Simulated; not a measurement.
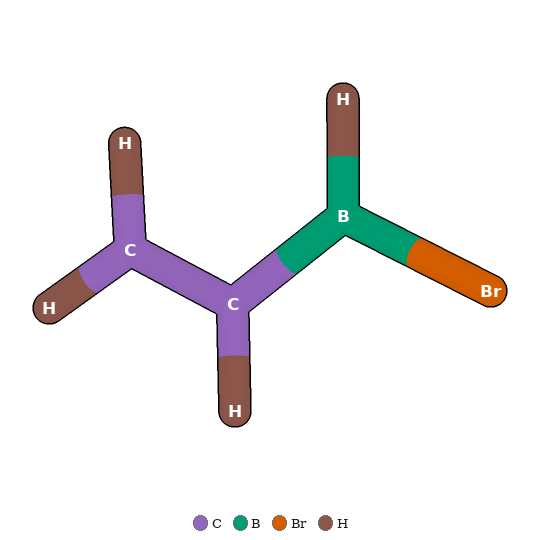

The picture shows the input geometry.

Input file:

```yaml
crystal:
  periodic: [false, false, false]
  atoms:
    - {symbol: C, position_ang: [0.233387, 1.032065, -0.787738]}
    - {symbol: C, position_ang: [-0.440475, 0.260354, 0.072500]}
    - {symbol: B, position_ang: [0.176045, -1.049025, 0.562597]}
    - {symbol: Br, position_ang: [-0.760179, -2.173077, 1.791252]}
    - {symbol: H, position_ang: [-0.161009, 1.971211, -1.165179]}
    - {symbol: H, position_ang: [1.216672, 0.741298, -1.145824]}
    - {symbol: H, position_ang: [-1.422508, 0.584059, 0.409387]}
    - {symbol: H, position_ang: [1.250268, -1.423884, 0.207305]}
basis:
  gaussian: {orbitals: def2-SVP}
hamiltonian: {xc: {name: revPBE}}
md: {timestep: 0.5 fs, n_steps: 20, ensemble: nve, temperature: 1000, initial_velocities: maxwell_boltzmann, seed: 621}
```

It was started with:

```sh
dft run in.yaml --threads 2 --pin off --events-out ev --progress --plain --max-ram 4352MiB
```

Output (its end):

```
mean field -72844.24731606 eV, -2676.9767132610 hartree, gradient 2.4e-5 eV, S^2 0.000000; 1 other end points of the search recorded, 0 dependent functions left out
the calculation of the forces begins
reference -72844.24735524 eV, -2676.9767147007 hartree; 28, 28 occupied and 66, 66 virtual orbitals, 1047 factors
md step    20: t =    10.00 fs  T =   451.1 K  F+E_penalty+E_count = -72844.24731606 eV  E_kin = 0.349827 eV  conserved = -72843.89748929 eV  (29 SCF iters)
Total energy: -72844.24735524 eV, -2676.9767147007 hartree
Atom 0 at     0.275319     1.094340    -0.855872 Å, force    -0.491161    -1.487820     2.392073 eV/Å
Atom 1 at    -0.457028     0.294432     0.048864 Å, force     1.162053     0.821469    -1.615953 eV/Å
Atom 2 at     0.220751    -1.004847     0.532447 Å, force    -2.043577    -0.133647     0.249155 eV/Å
Atom 3 at    -0.769756    -2.197636     1.814826 Å, force     0.966183     0.671083    -0.731124 eV/Å
Atom 4 at    -0.082403     2.072484    -1.125385 Å, force    -0.475110     0.798406    -0.692595 eV/Å
Atom 5 at     1.341716     0.877301    -1.092094 Å, force    -0.373912    -0.110412    -0.024866 eV/Å
Atom 6 at    -1.514843     0.522288     0.247556 Å, force    -0.017843     0.395638     0.248742 eV/Å
Atom 7 at     1.116292    -1.274525    -0.176259 Å, force     1.273367    -0.954717     0.174568 eV/Å
Dipole moment:     0.066647     0.367920    -0.225408 e Å
```

The calculation finished and met its thresholds.

The run behind this (8 atoms in its input) took 32 s of wall time on 2 threads of Intel Xeon Platinum 8259CL. The host was shared, so the time is rough. The program was a development build.
